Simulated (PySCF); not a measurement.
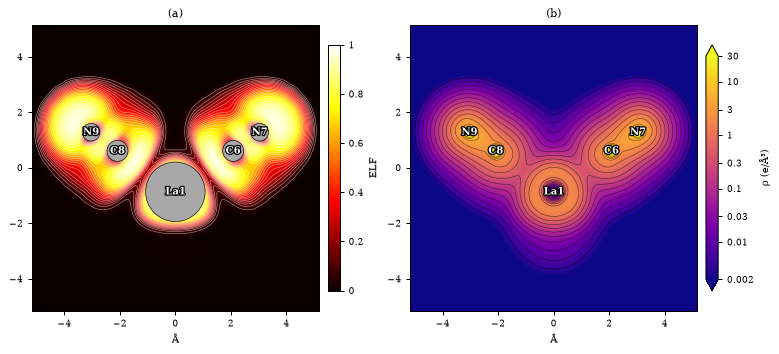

Figure 1: C₄LaN₄ (charge −1). (a) electron localisation function; (b) electron density on the plane of atoms C6, La1 and C8. Grey discs cover the atomic cores in the ELF map.

Core potentials replace the inner electrons of La.

These are results of PySCF 2.14.0, RKS PBE0, La lcecp-1-SVP with ECP46, C def2-SVP, N def2-SVP; non-relativistic Hamiltonian with scalar-relativistic core potentials where named; density fitting, not measurements.

```xyz
9

La    0.0000    0.0000    0.0000
C     1.4736    1.4736    1.4736
N     2.1477    2.1477    2.1477
C    -1.4736   -1.4736    1.4736
N    -2.1477   -2.1477    2.1477
C     1.4736   -1.4736   -1.4736
N     2.1477   -2.1477   -2.1477
C    -1.4736    1.4736   -1.4736
N    -2.1477    2.1477   -2.1477
```

Question: What do the fields say about this system?

Answer:
- Atoms in the plane: La, C and N.
- C–N (1.17 Å): ρ at the midpoint is about 3.6 e/Å³; the ELF peaks at about 0.85 between the atoms: a multiple bond.
- C–La (2.55 Å): the density is about 0.39 e/Å³ at the midpoint; the ELF peaks at about 0.95 in the valence shell of C, 0.7 Å from its nucleus, and drops to about 0.25 between the two atoms.
- The ELF also peaks beside N9 and N7, away from the bonds: lone-pair regions.

Cost: the PySCF run behind this (9 atoms in its input) took 44 s of wall time on 4 threads of Intel Xeon at 2.5 GHz (Skylake/Cascade Lake). The host was shared with other jobs, which can slow a run.
